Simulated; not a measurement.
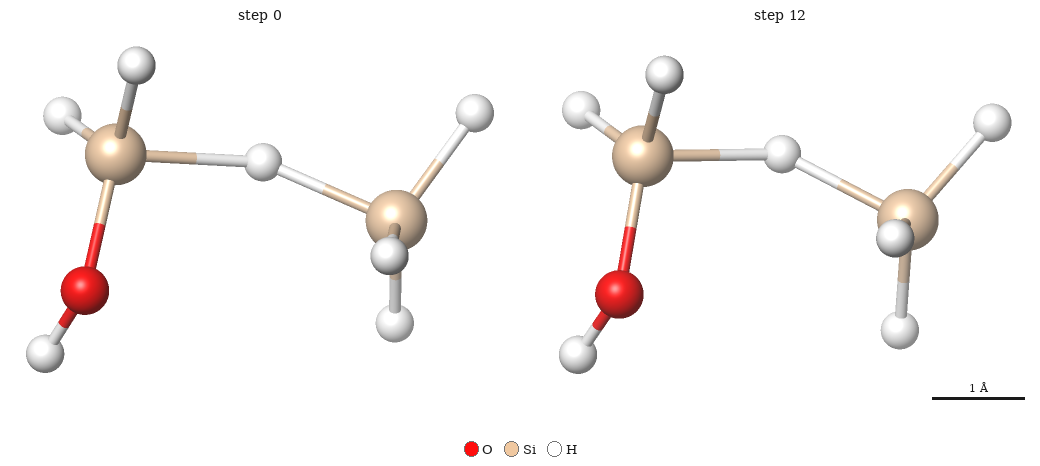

The structure of Si2H7O (charge +1) before (left) and after (right) a relaxation, at one scale.

The picture is a ball-and-stick view, seen face on.

Computed with RKS PBE0-D4/def2-TZVP. Settings: force threshold 0.005 eV/Å; at most 200 steps.

### Describe what moved and what it gained.

The energy falls by 1.48 kcal/mol in 12 geometry steps. The largest force component goes from 0.81 to 0.0033 eV/Å. The largest move after the best rigid fit is that of an H atom, 0.25 Å. Largest moves by element: H 0.25 Å, O 0.20 Å, Si 0.10 Å. Some distances before and after: H–Si 1.713 → 1.675 Å, O–Si 1.632 → 1.598 Å, H–Si 1.492 → 1.473 Å, H–O 0.978 → 0.962 Å. Among the angles between lasting bonds that change: Si–H–Si 144.6° → 132.0°.

The PBE0-D4/def2-TZVP run behind this (10 atoms in its input) needed 35 s on 2 threads of Arm Neoverse V1. Command: `dft run in.yaml --threads 2 --pin off --events-out ev --progress --plain --max-ram 4352MiB`. The host was shared, and the program was a development build.
